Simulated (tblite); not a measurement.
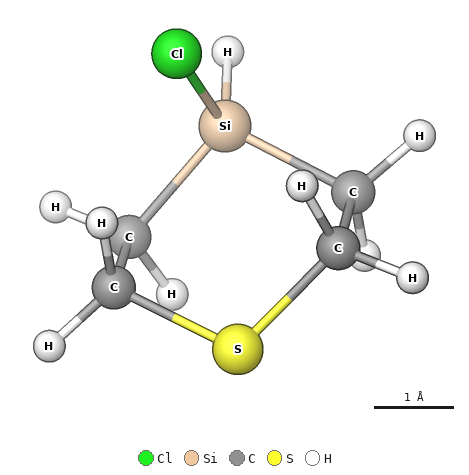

**Figure 1.** The input geometry (ball-and-stick view, seen at a tilt).

**Geometry relaxation of C4H9ClSSi**

System: C4H9ClSSi, SMILES Cl[SiH]1CCSCC1.
Method: GFN2-xTB geometry optimisation, gas phase (tblite 0.8.0).

It belongs to a series of runs on one base structure; here: constitutional isomer.

**The input**
```
{"job": {"kind": "relax", "xc": "GFN2-xTB", "basis": "xTB"}, "charge": 0, "multiplicity": 1}
Cl     0.247600     0.625900     2.358100
Si    -0.065600    -0.909400     0.965400
C     -1.560800    -0.477500    -0.049800
C     -1.372400     1.008500    -0.387900
S      0.094800     1.248800    -1.426400
C      1.557300     0.686200    -0.507300
C      1.372900    -0.793500    -0.238000
H     -0.157600    -2.223700     1.603000
H     -1.513500    -1.024200    -1.016000
H     -2.502800    -0.679600     0.493900
H     -2.274000     1.462500    -0.814200
H     -1.099600     1.471800     0.599000
H      1.514600     1.237700     0.477500
H      2.478500     0.910500    -1.077500
H      1.003600    -1.254600    -1.175700
H      2.269400    -1.280400     0.184500
```

The first line tells a small driver script what to run in tblite; the rest is the geometry in Å.

Machine: 1 CPU thread, shared host.

Run as:
```bash
OMP_NUM_THREADS=1 python <driver script> task.json out
```

**Output**
```
step      E/eV     max force
  0    -617.38847    1.947
  1    -617.58858    0.818
  2    -617.70294    0.756
  3    -617.79647    0.825
  4    -617.86800    0.670
  5    -617.91222    0.475
  6    -617.94755    0.413
  7    -617.97917    0.542
  8    -618.01127    0.492
  9    -618.03211    0.389
 10    -618.04512    0.286
 11    -618.05577    0.283
 12    -618.06488    0.277
 13    -618.07343    0.287
 14    -618.08161    0.288
 15    -618.08904    0.221
 16    -618.09727    0.248
 17    -618.10647    0.243
 18    -618.11552    0.230
 19    -618.12363    0.249
 20    -618.13025    0.197
 21    -618.13597    0.192
 22    -618.14241    0.249
 23    -618.15027    0.252
 24    -618.15793    0.270
 25    -618.16310    0.251
 26    -618.16613    0.181
 27    -618.16899    0.145
 28    -618.17231    0.184
 29    -618.17551    0.199
 30    -618.17834    0.145
 31    -618.18099    0.160
 32    -618.18394    0.157
 33    -618.18722    0.226
 34    -618.19023    0.209
 35    -618.19263    0.123
 36    -618.19516    0.122
 37    -618.19808    0.141
 38    -618.20038    0.127
 39    -618.20188    0.097
 40    -618.20249    0.050
 41    -618.20275    0.044
 42    -618.20321    0.057
 43    -618.20358    0.052
 44    -618.20377    0.023
 45    -618.20384    0.023
 46    -618.20389    0.022
 47    -618.20396    0.027
 48    -618.20405    0.027
 49    -618.20413    0.019
 50    -618.20418    0.015
 51    -618.20420    0.014
 52    -618.20422    0.012
 53    -618.20423    0.008
```

**Trajectory as extended XYZ (Å, eV, eV/Å), 7 of the 54 frames kept, from step=0 to step=53**
```
16
Properties=species:S:1:pos:R:3:forces:R:3 step=0 energy=-617.38847
Cl    0.2476    0.6259    2.3581   -0.1920  -0.8020   0.1040
Si   -0.0656   -0.9094    0.9654    0.4310  -0.6910   1.5170
C    -1.5608   -0.4775   -0.0498   -0.5600   0.1090  -0.8610
C    -1.3724    1.0085   -0.3879    0.2080  -0.1610   1.9290
S     0.0948    1.2488   -1.4264   -0.1150   0.7300  -1.5240
C     1.5573    0.6862   -0.5073   -0.0200   0.3380   1.1980
C     1.3729   -0.7935   -0.2380    0.0060  -0.3340  -0.0650
H    -0.1576   -2.2237    1.6030    0.0040   0.1640   0.0850
H    -1.5135   -1.0242   -1.0160   -0.4850   0.0510   0.6460
H    -2.5028   -0.6796    0.4939    0.3100   0.2130  -0.5880
H    -2.2740    1.4625   -0.8142    0.6260   0.0180  -0.1810
H    -1.0996    1.4718    0.5990   -0.7140   0.3610  -1.0200
H     1.5146    1.2377    0.4775    0.6440  -0.2230  -1.1720
H     2.4785    0.9105   -1.0775   -0.7510   0.1160   0.1730
H     1.0036   -1.2546   -1.1757    0.8450  -0.1100   0.3920
H     2.2694   -1.2804    0.1845   -0.2380   0.2210  -0.6330
16
Properties=species:S:1:pos:R:3:forces:R:3 step=9 energy=-618.03211
Cl    0.1967    0.3950    2.5114   -0.0500  -0.3760  -0.0880
Si   -0.0629   -1.0298    1.0440    0.0660   0.1720   0.1420
C    -1.5358   -0.4486   -0.0320    0.0520  -0.0310   0.1080
C    -1.3248    1.0316   -0.3612   -0.1960  -0.1200   0.0010
S     0.0796    1.3182   -1.4738   -0.0080   0.0910  -0.3270
C     1.4932    0.7041   -0.5147    0.0920  -0.1590  -0.0500
C     1.3620   -0.7911   -0.2166   -0.0260  -0.0280   0.1400
H    -0.1691   -2.3286    1.7132   -0.0010   0.1330  -0.1870
H    -1.5694   -1.0355   -0.9540    0.0380   0.1510  -0.0020
H    -2.5125   -0.5862    0.4346    0.0510   0.1190   0.1340
H    -2.1733    1.4427   -0.9083   -0.0420  -0.0200  -0.0290
H    -1.1747    1.6309    0.5376   -0.0150  -0.0510  -0.0030
H     1.5821    1.3099    0.3889    0.0050  -0.1030  -0.0190
H     2.3532    0.9088   -1.1530    0.0120  -0.0180  -0.0230
H     1.1270   -1.3223   -1.1448    0.0230   0.1260   0.0780
H     2.3211   -1.1900    0.1173   -0.0030   0.1130   0.1260
16
Properties=species:S:1:pos:R:3:forces:R:3 step=18 energy=-618.11552
Cl    0.1727    0.1664    2.6909   -0.0060  -0.0750  -0.2060
Si   -0.0568   -1.0247    1.0461    0.0310   0.0660   0.1740
C    -1.5211   -0.4013   -0.0051    0.0300  -0.1670   0.1560
C    -1.3314    1.0529   -0.4005   -0.0590  -0.0300  -0.0250
S     0.0594    1.2956   -1.5507    0.0530  -0.0040   0.0250
C     1.4773    0.7054   -0.5690    0.0860  -0.0670   0.0230
C     1.3774   -0.7628   -0.1834   -0.0410  -0.1190   0.0880
H    -0.1868   -2.3741    1.5869   -0.0190  -0.0270  -0.1670
H    -1.5986   -0.9957   -0.9157   -0.0730  -0.0510   0.0250
H    -2.4646   -0.4945    0.5298   -0.1050  -0.0040   0.0100
H    -2.1983    1.4021   -0.9569   -0.0550   0.1250  -0.0740
H    -1.2002    1.6836    0.4760    0.1210   0.1090   0.0230
H     1.5922    1.3191    0.3209   -0.0940   0.2010   0.0350
H     2.3369    0.8694   -1.2146    0.0570   0.0790  -0.1100
H     1.1966   -1.3475   -1.0857    0.0420  -0.0500  -0.0020
H     2.3377   -1.0849    0.2196    0.0320   0.0150   0.0270
16
Properties=species:S:1:pos:R:3:forces:R:3 step=26 energy=-618.16613
Cl    0.1674   -0.0211    2.7868    0.0010  -0.0060  -0.0710
Si   -0.0582   -1.0302    1.0466   -0.0130  -0.0020   0.0010
C    -1.5457   -0.3646    0.0595    0.0060  -0.0490  -0.0060
C    -1.3393    1.0622   -0.4287    0.0200   0.0150   0.0110
S     0.0444    1.2177   -1.6075   -0.0140  -0.1440  -0.1080
C     1.4811    0.7090   -0.6038   -0.0030   0.0140   0.0200
C     1.4172   -0.7346   -0.1215   -0.0330  -0.0160   0.0060
H    -0.2195   -2.4548    1.3230   -0.0030  -0.0220   0.0320
H    -1.6825   -1.0023   -0.8136   -0.0640  -0.0250  -0.0540
H    -2.4703   -0.4264    0.6356   -0.0080   0.1070   0.0170
H    -2.2031    1.4142   -0.9941   -0.0050  -0.0080  -0.0100
H    -1.1587    1.7587    0.3878    0.0410  -0.0010   0.1240
H     1.5605    1.4078    0.2271    0.0070   0.0240   0.1000
H     2.3288    0.8659   -1.2715    0.0130  -0.0050  -0.0030
H     1.3044   -1.3911   -0.9847    0.0460   0.0230  -0.0660
H     2.3661   -1.0014    0.3476    0.0090   0.0940   0.0080
16
Properties=species:S:1:pos:R:3:forces:R:3 step=35 energy=-618.19263
Cl    0.1672   -0.1213    2.7850   -0.0270  -0.0520  -0.0570
Si   -0.0716   -1.0706    1.0097   -0.0130   0.0400  -0.0680
C    -1.5827   -0.3516    0.0897   -0.0060  -0.0100  -0.0120
C    -1.3190    1.0461   -0.4447    0.0240   0.0540  -0.0270
S     0.0275    1.0767   -1.6690    0.0010   0.0760  -0.0970
C     1.4676    0.7151   -0.6161   -0.0170   0.0250  -0.0320
C     1.4481   -0.7111   -0.0891    0.0000  -0.0040   0.0030
H    -0.2410   -2.5129    1.1819    0.0170   0.0220   0.0750
H    -1.8229   -0.9928   -0.7586   -0.0390  -0.0480   0.0070
H    -2.4728   -0.3101    0.7198    0.0260  -0.0560   0.0610
H    -2.1827    1.4337   -0.9851   -0.0300  -0.0090  -0.0170
H    -1.0718    1.7447    0.3526    0.0780   0.0460   0.0610
H     1.5023    1.4522    0.1855   -0.0680   0.0140   0.0550
H     2.3244    0.8768   -1.2704    0.0260   0.0090  -0.0100
H     1.4381   -1.3797   -0.9509    0.0370  -0.0540   0.0400
H     2.3818   -0.8863    0.4483   -0.0080  -0.0540   0.0160
16
Properties=species:S:1:pos:R:3:forces:R:3 step=44 energy=-618.20377
Cl    0.1520   -0.1492    2.7580   -0.0100   0.0060   0.0080
Si   -0.0756   -1.0863    0.9759    0.0030   0.0050   0.0030
C    -1.5923   -0.3489    0.0845    0.0010  -0.0050   0.0080
C    -1.3082    1.0464   -0.4551    0.0060   0.0030   0.0010
S     0.0236    1.0588   -1.6986    0.0050   0.0000  -0.0220
C     1.4570    0.7178   -0.6265   -0.0010  -0.0190   0.0080
C     1.4583   -0.7095   -0.0942   -0.0020  -0.0140   0.0040
H    -0.2369   -2.5218    1.1968    0.0060   0.0030  -0.0080
H    -1.8878   -0.9917   -0.7455    0.0070   0.0130  -0.0030
H    -2.4490   -0.2901    0.7592    0.0000  -0.0010   0.0030
H    -2.1762    1.4563   -0.9725   -0.0010  -0.0070  -0.0020
H    -1.0187    1.7316    0.3426    0.0020   0.0130   0.0080
H     1.4480    1.4507    0.1817   -0.0170  -0.0080   0.0100
H     2.3283    0.9028   -1.2561   -0.0130   0.0010  -0.0040
H     1.4956   -1.3944   -0.9421    0.0110   0.0070   0.0020
H     2.3743   -0.8637    0.4806    0.0040   0.0000  -0.0150
16
Properties=species:S:1:pos:R:3:forces:R:3 step=53 energy=-618.20423
Cl    0.1445   -0.1496    2.7598    0.0000  -0.0010   0.0000
Si   -0.0737   -1.0863    0.9760    0.0010  -0.0010   0.0030
C    -1.5902   -0.3458    0.0871    0.0000  -0.0020   0.0030
C    -1.3067    1.0486   -0.4550    0.0020   0.0010  -0.0050
S     0.0217    1.0524   -1.7020    0.0030   0.0020  -0.0070
C     1.4533    0.7145   -0.6266   -0.0010  -0.0030   0.0000
C     1.4605   -0.7123   -0.0943   -0.0010  -0.0020   0.0010
H    -0.2335   -2.5227    1.1899    0.0000  -0.0030   0.0010
H    -1.8869   -0.9864   -0.7438    0.0010  -0.0020  -0.0030
H    -2.4457   -0.2876    0.7631   -0.0040   0.0030   0.0030
H    -2.1755    1.4564   -0.9722   -0.0050  -0.0010   0.0010
H    -1.0146    1.7371    0.3394    0.0010   0.0020   0.0010
H     1.4356    1.4452    0.1836    0.0000   0.0010   0.0000
H     2.3242    0.9056   -1.2544    0.0020   0.0030   0.0040
H     1.5016   -1.3979   -0.9413   -0.0030   0.0010  -0.0010
H     2.3779   -0.8622    0.4791    0.0030   0.0000  -0.0020
```

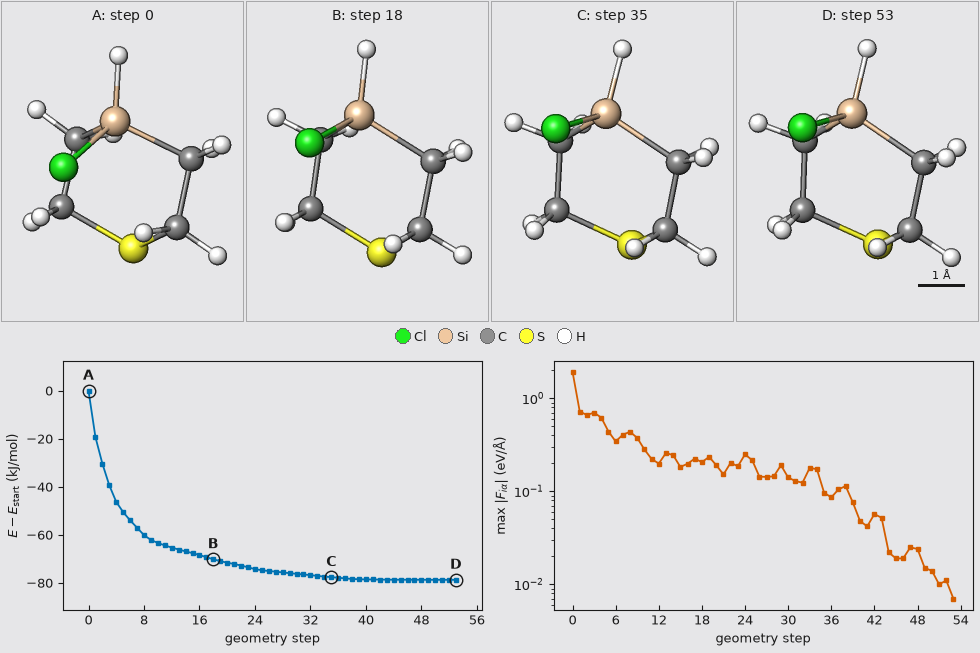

**Figure 2.** Frames of the relaxation (ball-and-stick view, seen at a tilt) above the curves, on which the letters mark them (steps are counted from 0).

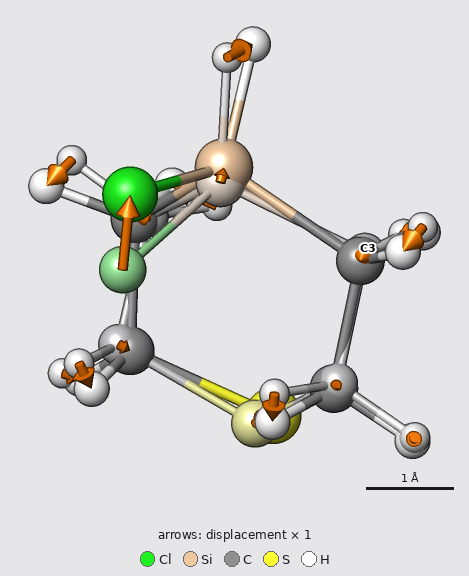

**Figure 3.** Start (faint) and end (solid) with the displacements as orange arrows, at true length (ball-and-stick view, seen at a tilt). The two geometries are laid on each other by the best rigid fit. After 53 geometry steps the energy has fallen by 78.7 kJ/mol. The largest force component goes from 1.9 to 0.007 eV/Å. The atom that moves furthest after the best rigid fit is Cl1 (0.89 Å). Largest moves by element: Cl 0.89 Å, H 0.57 Å, S 0.34 Å, C 0.19 Å, Si 0.18 Å. Among the contacts that change: Cl1–Si2 2.096 → 2.027 Å, Si2–C3 1.858 → 1.907 Å, C6–H13 1.130 → 1.091 Å, C4–H12 1.124 → 1.091 Å. Among the angles that change: C4–S5–C6 108.7° → 99.7°, S5–C4–H11 112.8° → 104.8°, C3–C4–H12 103.6° → 111.6°. (Atoms are counted from 1 in the order of the input.)

**Results in brief**

- outcome: converged
- total energy: −618.2042 eV
- wall time: 0.77 s
- peak memory: 0.18 GiB

Hardware used: one thread of Arm Neoverse N1. The machine was shared with other jobs.
